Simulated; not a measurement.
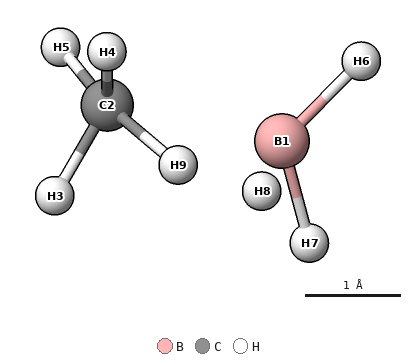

*The starting structure (ball-and-stick view, seen at a tilt; atoms are numbered from 1 in the order of the input).*

**CH7B: geometry relaxation**

CH7B, computed with RKS PBE-D4/def2-mTZVP.

The input holds or restrains some coordinates. It belongs to a series of runs on one base structure; here: pulled along the bonds that form and break, towards end A. Figures and captions count atoms from 1; the log counts them from 0 in places.

### The program's output
```
The last accepted step is kept in [file] (removed where the run ends without a failure and the disk answers)
Engine: dft, aarch64-unknown-linux-gnu
Functional definition: PBE
  parameter kappa = 0.804
  parameter beta = 0.06672455060314922
  exchange = pbe_x(kappa = kappa, mu = beta*pi^2/3)
  correlation = pbe_c(beta = beta)
666 factors; their error is unknown
mean field evaluation 1: about -1812.9549 eV, gradient 5.6e1 eV
mean field evaluation 2: about -1802.9556 eV, gradient 7.6e1 eV
mean field evaluation 4: about -1820.3213 eV, gradient 6.9e0 eV
mean field evaluation 8: about -1820.4954 eV, gradient 4.1e-2 eV
mean field evaluation 16: about -1820.4557 eV, gradient 6.2e-5 eV
mean field -1820.45565158 eV, -66.9005112464 hartree, gradient 6.2e-5 eV, S^2 0.000000; 0 other end points of the search recorded, 0 dependent functions left out
the calculation of the forces begins
reference -1820.45569261 eV, -66.9005127543 hartree; 9, 9 occupied and 50, 50 virtual orbitals, 666 factors
relax step   1: F+E_penalty+E_count = -1820.55030479 eV  Δ(F+E_penalty+E_count) = +0.000e0 eV  max|allowed force component| = 3.157e0 eV/Å  E_restraint = 29.71140076 eV  max|allowed force component, restraints' pulls added| = 2.910e1 eV/Å  Δτ_max = 0.0000 Å  (26 SCF iters, accepted)
  distance B 0 - H 7 = 1.4900 Å
  distance H 8 - C 1 = 1.3201 Å
  distance B 0 - C 1 = 1.9500 Å
  distance H 8 - H 7 = 0.9216 Å
these checks for a lower state are left out or cut short: starts, cluster_reference, orbital_swaps, neighbouring_geometries, increment
666 factors; their error is unknown
mean field -1821.16558590 eV, -66.9266008514 hartree, gradient 5.5e-6 eV, S^2 0.000000; 0 other end points of the search recorded, 0 dependent functions left out
[... from here on the field's lines of each further geometry are left out, up to the last ...]
relax step   2: F+E_penalty+E_count = -1821.25980983 eV  Δ(F+E_penalty+E_count) = -7.095e-1 eV  max|allowed force component| = 2.637e0 eV/Å  E_restraint = 14.62778776 eV  max|allowed force component, restraints' pulls added| = 2.085e1 eV/Å  Δτ_max = 0.1911 Å  (32 SCF iters, accepted)
relax step   3: F+E_penalty+E_count = -1821.37023396 eV  Δ(F+E_penalty+E_count) = -1.104e-1 eV  max|allowed force component| = 5.161e0 eV/Å  E_restraint = 5.22855819 eV  max|allowed force component, restraints' pulls added| = 1.212e1 eV/Å  Δτ_max = 0.1948 Å  (32 SCF iters, accepted)
relax step   4: F+E_penalty+E_count = -1821.98353674 eV  Δ(F+E_penalty+E_count) = -6.133e-1 eV  max|allowed force component| = 3.933e0 eV/Å  E_restraint = 0.98083250 eV  max|allowed force component, restraints' pulls added| = 5.365e0 eV/Å  Δτ_max = 0.1950 Å  (25 SCF iters, accepted)
relax step   5: F+E_penalty+E_count = -1822.83021900 eV  Δ(F+E_penalty+E_count) = -8.467e-1 eV  max|allowed force component| = 2.165e0 eV/Å  E_restraint = 0.05140820 eV  max|allowed force component, restraints' pulls added| = 1.539e0 eV/Å  Δτ_max = 0.1946 Å  (27 SCF iters, accepted)
relax step   6: F+E_penalty+E_count = -1822.76134406 eV  Δ(F+E_penalty+E_count) = +6.887e-2 eV  max|allowed force component| = 2.352e0 eV/Å  E_restraint = 0.12818019 eV  max|allowed force component, restraints' pulls added| = 3.408e0 eV/Å  Δτ_max = 0.1919 Å  (26 SCF iters, rejected (line search))
relax step   7: F+E_penalty+E_count = -1823.09724938 eV  Δ(F+E_penalty+E_count) = -2.670e-1 eV  max|allowed force component| = 1.318e0 eV/Å  E_restraint = 0.05352298 eV  max|allowed force component, restraints' pulls added| = 8.701e-1 eV/Å  Δτ_max = 0.0936 Å  (27 SCF iters, accepted)
relax step   8: F+E_penalty+E_count = -1823.19045844 eV  Δ(F+E_penalty+E_count) = -9.321e-2 eV  max|allowed force component| = 1.128e0 eV/Å  E_restraint = 0.06236175 eV  max|allowed force component, restraints' pulls added| = 6.207e-1 eV/Å  Δτ_max = 0.0971 Å  (27 SCF iters, accepted)
relax step   9: F+E_penalty+E_count = -1823.22388463 eV  Δ(F+E_penalty+E_count) = -3.343e-2 eV  max|allowed force component| = 1.387e0 eV/Å  E_restraint = 0.04696800 eV  max|allowed force component, restraints' pulls added| = 1.966e-1 eV/Å  Δτ_max = 0.1499 Å  (25 SCF iters, accepted)
the calculation of the forces begins
reference -1823.13420863 eV, -66.9989464024 hartree; 9, 9 occupied and 50, 50 virtual orbitals, 666 factors
relax step  10: F+E_penalty+E_count = -1823.22505091 eV  Δ(F+E_penalty+E_count) = -1.166e-3 eV  max|allowed force component| = 1.364e0 eV/Å  E_restraint = 0.04722303 eV  max|allowed force component, restraints' pulls added| = 1.173e-1 eV/Å  Δτ_max = 0.0213 Å  (28 SCF iters, accepted)
  distance B 0 - H 7 = 2.3888 Å
  distance H 8 - C 1 = 2.3187 Å
  distance B 0 - C 1 = 1.5853 Å
  distance H 8 - H 7 = 0.7134 Å
666 factors; their error is unknown
mean field evaluation 96: about -1823.1338 eV, gradient 3.8e-1 eV
```

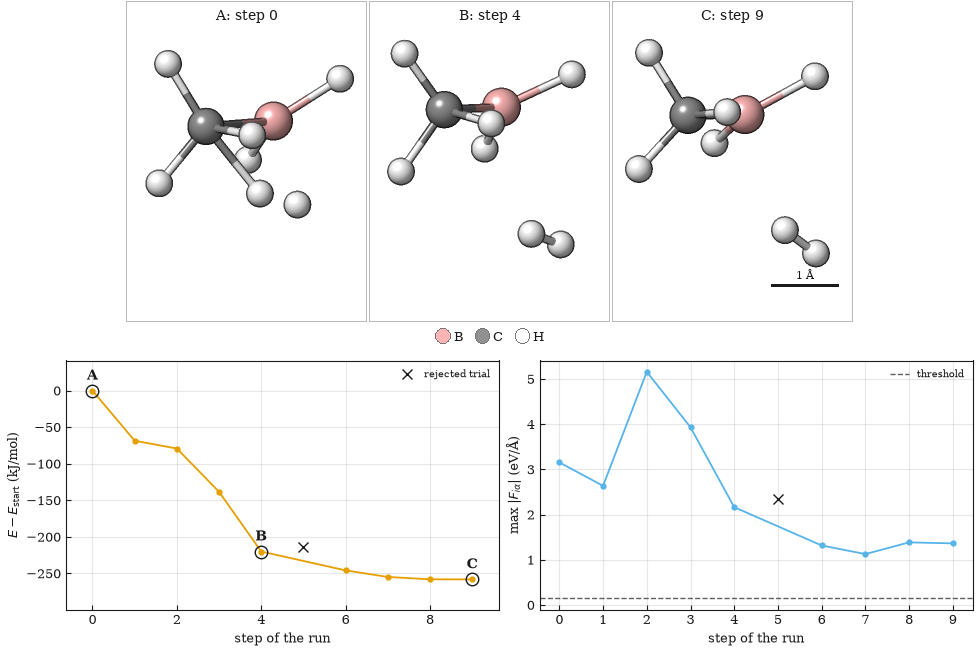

*Frames of the restrained relaxation (ball-and-stick view, seen at a tilt) above the curves, on which the letters mark them (the first geometry is step 0 here and step 1 in the log).*

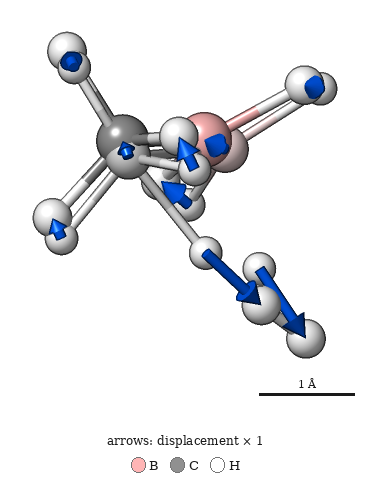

*Start (faint) and end (solid) with the displacements as blue arrows, at true length (ball-and-stick view, seen at a tilt). The two geometries are laid on each other by the best rigid fit.*

The energy falls by 258.1 kJ/mol in 9 geometry steps. The largest force component goes from 3.2 to 1.4 eV/Å. The line search rejected the trial step at point 5 (counted from 0) and went back. The largest move after the best rigid fit is that of H8, 0.89 Å. Largest moves by element: H 0.89 Å, B 0.34 Å, C 0.20 Å. Among the contacts that change: C2–H9 1.320 → 2.319 Å, B1–C2 1.950 → 1.585 Å, H8–H9 0.922 → 0.713 Å, B1–H6 1.190 → 1.203 Å. New bonds form: H8–H9 (0.92 → 0.71 Å). Among the angles that change: B1–C2–H3 109.5° → 115.0°, B1–C2–H5 109.5° → 105.2°, H4–C2–H5 109.4° → 105.4°. (Atoms are counted from 1 in the order of the input.)

```
mean field -1823.13416724 eV, -66.9989448813 hartree, gradient 1.7e-5 eV, S^2 0.000000; 1 other end points of the search recorded, 0 dependent functions left out
the calculation of the forces begins
reference -1823.13420863 eV, -66.9989464024 hartree; 9, 9 occupied and 50, 50 virtual orbitals, 666 factors
Total energy: -1823.22509230 eV, -67.0022863157 hartree
Atom 0 at     0.015185     0.102912     0.307878 Å, force     0.002968     0.070898     0.518179 eV/Å
Atom 1 at     0.025561     0.213859     1.889299 Å, force     0.010941     0.180307    -0.437464 eV/Å
Atom 2 at    -0.919855    -0.055553     2.379954 Å, force    -0.008141    -0.004269     0.019928 eV/Å
Atom 3 at     0.861508    -0.301409     2.379872 Å, force     0.032273    -0.026355     0.045215 eV/Å
Atom 4 at     0.177615     1.291360     2.104826 Å, force    -0.000524     0.046106     0.003090 eV/Å
Atom 5 at     1.047522     0.008353    -0.303068 Å, force    -0.005389    -0.040235     0.000662 eV/Å
Atom 6 at    -1.003907     0.265298    -0.310024 Å, force    -0.010390    -0.026975    -0.004103 eV/Å
Atom 7 at    -0.314414    -2.262762     0.269412 Å, force    -0.168218    -0.988939    -1.364489 eV/Å
Atom 8 at    -0.239514    -1.834058     0.834751 Å, force     0.146478     0.789461     1.218982 eV/Å
Dipole moment:    -0.007555    -0.058430     0.126513 e Å
```

### Trajectory as extended XYZ (Å, eV, eV/Å), 10 frames, from step=1 to step=10
```
9
Properties=species:S:1:pos:R:3:forces:R:3 step=1 energy=-1820.55030
B     0.0000    0.0000    0.0000   -0.3910  -1.9147   3.1565
C     0.0000    0.0000    1.9500    0.0886   2.7591  -0.4804
H    -0.9996   -0.3092    2.3205    0.0940   0.5204   0.2329
H     0.7676   -0.7111    2.3205    0.2901   0.6406   0.4683
H     0.2320    1.0203    2.3205   -0.0539  -0.4025   0.2781
H     1.0305    0.0000   -0.5950    0.4173  -0.0295   0.4230
H    -1.0305    0.0000   -0.5950   -0.4344   0.4721   0.3899
H    -0.1908   -1.4011    0.4698   -0.0534  -1.5064  -1.4112
H    -0.1595   -1.1709    1.3616    0.0426  -0.5391  -3.0570
9
Properties=species:S:1:pos:R:3:forces:R:3 step=2 energy=-1821.25981
B     0.0119    0.1283    0.0532   -0.4402  -1.6123   2.6371
C     0.0130    0.1110    1.9371   -0.3339  -1.4632  -1.6510
H    -0.9880   -0.2927    2.3176    0.8044   1.0279  -0.3665
H     0.7607   -0.6866    2.3173   -0.4107   1.6096  -0.3389
H     0.2376    1.0463    2.3346    0.3624   1.8422   1.1572
H     1.0317    0.0019   -0.5867    0.0425   0.2093   0.4682
H    -1.0269    0.0070   -0.5845    0.2099   0.5543   0.5681
H    -0.2118   -1.5664    0.5197   -0.1736  -1.3223  -1.3344
H    -0.1784   -1.3208    1.2446   -0.0608  -0.8456  -1.1398
9
Properties=species:S:1:pos:R:3:forces:R:3 step=3 energy=-1821.37023
B     0.0242    0.2531    0.1204   -0.4413  -2.2961   1.3105
C     0.0256    0.2155    1.9115   -1.0430  -5.1607  -2.3148
H    -0.9705   -0.2748    2.3062    1.2076   1.6132  -0.6990
H     0.7487   -0.6571    2.3045   -0.6219   2.3166  -0.8118
H     0.2456    1.0887    2.3554    0.7261   3.3512   1.9278
H     1.0268    0.0070   -0.5782   -0.3230   0.7154   0.8077
H    -1.0163    0.0151   -0.5734    0.7122   0.9574   0.9690
H    -0.2325   -1.7193    0.5342   -0.2719  -1.8317  -3.6572
H    -0.2019   -1.5002    1.1723    0.0552   0.3347   2.4677
9
Properties=species:S:1:pos:R:3:forces:R:3 step=4 energy=-1821.98354
B     0.0305    0.3166    0.1855   -0.3259  -2.4288   0.1838
C     0.0280    0.2779    1.8655   -0.6617  -3.9328  -0.7637
H    -0.9433   -0.2299    2.2829    0.9316   1.6232  -0.7703
H     0.7357   -0.5949    2.2757   -0.4410   2.1523  -0.9840
H     0.2586    1.1553    2.3880    0.3079   1.5915   0.9297
H     1.0111    0.0379   -0.5478   -0.2680   0.8899   0.9356
H    -0.9874    0.0511   -0.5378    0.5983   1.0231   1.0537
H    -0.2557   -1.8944    0.4950   -0.1868  -1.2796  -2.9529
H    -0.2278   -1.6916    1.1459    0.0457   0.3612   2.3681
9
Properties=species:S:1:pos:R:3:forces:R:3 step=5 energy=-1822.83022
B     0.0266    0.2519    0.2171    0.2339  -0.3824   1.2635
C     0.0227    0.2907    1.8207   -0.2372  -2.1651   0.3179
H    -0.9491   -0.1298    2.2399    0.6218   0.8324  -0.4176
H     0.7677   -0.4952    2.2160   -0.4207   1.1595  -0.5288
H     0.2610    1.1925    2.3724    0.0883   0.6216  -0.0371
H     0.9844    0.1248   -0.4536    0.8838   0.2124  -0.0354
H    -0.9327    0.1464   -0.4338   -1.0926   0.2401  -0.2444
H    -0.2807   -2.0819    0.4493   -0.1053  -0.7338  -1.7001
H    -0.2502   -1.8715    1.1248    0.0280   0.2154   1.3819
9
Properties=species:S:1:pos:R:3:forces:R:3 step=6 energy=-1822.76134 accepted=F
B     0.0382    0.1905    0.2873   -0.4111   0.3814  -2.3515
C     0.0227    0.2605    1.8492    0.0282  -0.2658   0.4824
H    -0.9621   -0.0514    2.2586    0.3409   0.0920  -0.0028
H     0.8115   -0.4268    2.2344   -0.2771   0.2469   0.0580
H     0.2614    1.2307    2.3402   -0.0400  -0.0856  -0.5216
H     1.1506    0.1694   -0.4365   -1.6062  -0.0300   1.1944
H    -1.1152    0.2006   -0.4580    1.9958  -0.0167   1.3612
H    -0.2967   -2.1993    0.3981   -0.0524  -0.4358  -0.9184
H    -0.2608   -1.9463    1.0795    0.0218   0.1136   0.6984
9
Properties=species:S:1:pos:R:3:forces:R:3 step=7 energy=-1823.09725
B     0.0278    0.2024    0.2530   -0.1547   0.0309  -0.0449
C     0.0213    0.2615    1.8368   -0.0336  -0.6872   0.2521
H    -0.9568   -0.0736    2.2587    0.3831   0.2825  -0.1233
H     0.7981   -0.4442    2.2352   -0.2941   0.4750  -0.1275
H     0.2596    1.2255    2.3192   -0.0056   0.1078  -0.3177
H     1.0411    0.1471   -0.4103   -0.0017   0.0509   0.2959
H    -0.9937    0.1779   -0.4106    0.1480   0.1139   0.3161
H    -0.2906   -2.1610    0.4004   -0.0758  -0.6232  -1.3177
H    -0.2570   -1.9076    1.0706    0.0344   0.2494   1.0669
9
Properties=species:S:1:pos:R:3:forces:R:3 step=8 energy=-1823.19046
B     0.0190    0.1529    0.2738   -0.0216   0.2098   0.3367
C     0.0195    0.2410    1.8568    0.0667   0.1076  -0.1301
H    -0.9469   -0.0378    2.3045    0.0491   0.0401   0.0514
H     0.8100   -0.3978    2.2871   -0.0310   0.0825   0.0699
H     0.2555    1.2607    2.2367   -0.0523  -0.1323  -0.2980
H     1.0491    0.1295   -0.3538    0.0011  -0.0649   0.1034
H    -1.0037    0.1831   -0.3627   -0.0001   0.0269   0.0696
H    -0.2952   -2.2169    0.3347   -0.0585  -0.6296  -1.1276
H    -0.2576   -1.8867    0.9758    0.0467   0.3598   0.9247
9
Properties=species:S:1:pos:R:3:forces:R:3 step=9 energy=-1823.22389
B     0.0173    0.1118    0.3041   -0.0238   0.0135   0.5409
C     0.0249    0.2130    1.8869    0.0195   0.2187  -0.4913
H    -0.9213   -0.0580    2.3738   -0.0211  -0.0123   0.0281
H     0.8600   -0.3067    2.3721    0.0504  -0.0409   0.0667
H     0.1795    1.2880    2.1104    0.0008   0.0601   0.0120
H     1.0499    0.0165   -0.3067   -0.0072  -0.0253   0.0046
H    -1.0041    0.2636   -0.3134    0.0019  -0.0080  -0.0050
H    -0.3148   -2.2549    0.2730   -0.1633  -0.9512  -1.3865
H    -0.2417   -1.8454    0.8526    0.1428   0.7453   1.2306
9
Properties=species:S:1:pos:R:3:forces:R:3 step=10 energy=-1823.22505
B     0.0152    0.1029    0.3079    0.0030   0.0709   0.5182
C     0.0256    0.2139    1.8893    0.0109   0.1803  -0.4375
H    -0.9199   -0.0556    2.3800   -0.0081  -0.0043   0.0199
H     0.8615   -0.3014    2.3799    0.0323  -0.0264   0.0452
H     0.1776    1.2914    2.1048   -0.0005   0.0461   0.0031
H     1.0475    0.0084   -0.3031   -0.0054  -0.0402   0.0007
H    -1.0039    0.2653   -0.3100   -0.0104  -0.0270  -0.0041
H    -0.3144   -2.2628    0.2694   -0.1682  -0.9889  -1.3645
H    -0.2395   -1.8341    0.8348    0.1465   0.7895   1.2190
```

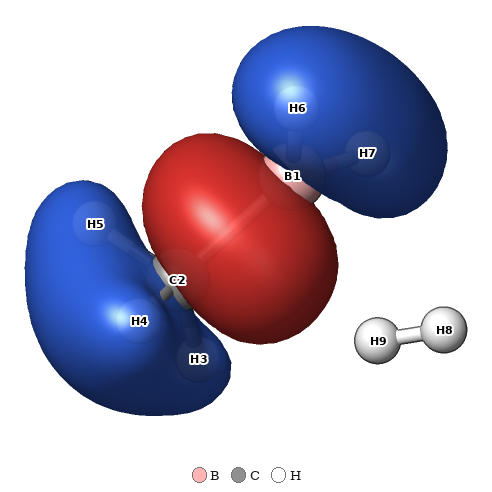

*The HOMO−1 at ±0.1 Å⁻³ᐟ² (red and blue are the two phases), seen at a tilt.*

It lies mainly on C2 (40 %) and B1 (30 %). Its energy is −7.94 eV.

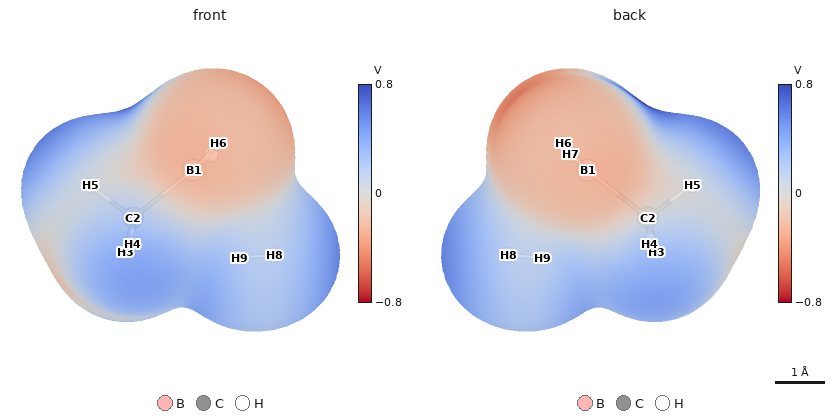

*The electrostatic potential painted on the density surface at 0.001 e/bohr³, seen face on and from behind; the colour scale runs from red (negative) to blue (positive).*

A positive charge is drawn to the negative regions and a negative charge to the positive ones.

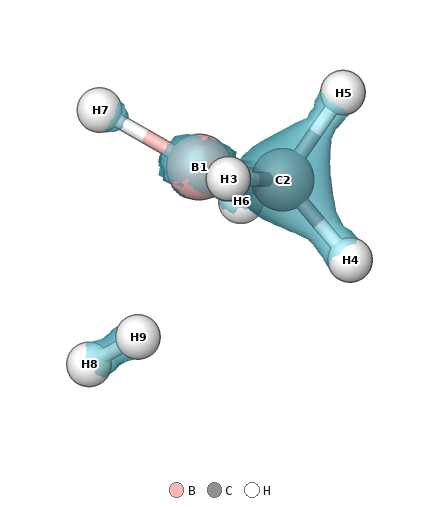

*Isosurface of the electron density at 1.5 e/Å³ (cyan), seen at an oblique angle.*

At this value the surface falls into five separate pieces. It is pinched off along the B···H (2.02 Å) and C–B (1.59 Å) contacts. On the grid the lowest density along these lines, outside the cores, is 0.15 e/Å³ (B···H, 2.02 Å), 1.2 e/Å³ (C–B, 1.59 Å), 1.8 e/Å³ (H–H, 0.71 Å) and 1.8 e/Å³ (C–H, 1.10 Å).

This output came from the following input.

### The input
```yaml
crystal:
  periodic: [false, false, false]
  atoms:
    - { symbol: B, position_ang: [0.0, 0.0, 0.0] }
    - { symbol: C, position_ang: [0.0, 0.0, 1.95] }
    - { symbol: H, position_ang: [-0.9996, -0.3092, 2.3205] }
    - { symbol: H, position_ang: [0.7676, -0.7111, 2.3205] }
    - { symbol: H, position_ang: [0.232, 1.0203, 2.3205] }
    - { symbol: H, position_ang: [1.0305, 0.0, -0.595] }
    - { symbol: H, position_ang: [-1.0305, 0.0, -0.595] }
    - { symbol: H, position_ang: [-0.1908, -1.4011, 0.4698] }
    - { symbol: H, position_ang: [-0.1595, -1.1709, 1.3616] }
basis:
  gaussian: { orbitals: def2-mTZVP }
hamiltonian:
  xc: pbe
  dispersion: d4
relax:
  f_tol: 0.15
  max_steps: 25
  restrain:
    - { distance: [0, 7], at: 2.39, k: 30.0 }
    - { distance: [8, 1], at: 2.31, k: 30.0 }
    - { distance: [0, 1], at: 1.6, k: 30.0 }
    - { distance: [8, 7], at: 0.66, k: 30.0 }
output:
  orbitals: {}
```

Launch command:
```bash
dft run input.yaml --threads 1 --pin off --max-ram 2048MiB --backend cpu --events-out ev --progress --plain --runs-dir out
```

### Summary

```json
{"quantity": "outcome", "value": "converged under the restraints of the input"}
{"quantity": "total energy", "value": "−1823.2251 eV"}
{"quantity": "mean-field energy", "value": "−1823.1342 eV"}
{"quantity": "largest force (length of the vector) at the end, held atoms and coordinates included", "value": "1.694 eV/Å"}
{"quantity": "hardware", "value": "1 thread of Arm Neoverse V1, 24 GiB of memory available, shared host"}
{"quantity": "wall time", "value": "15 s"}
{"quantity": "peak memory", "value": "0.11 GiB"}
```
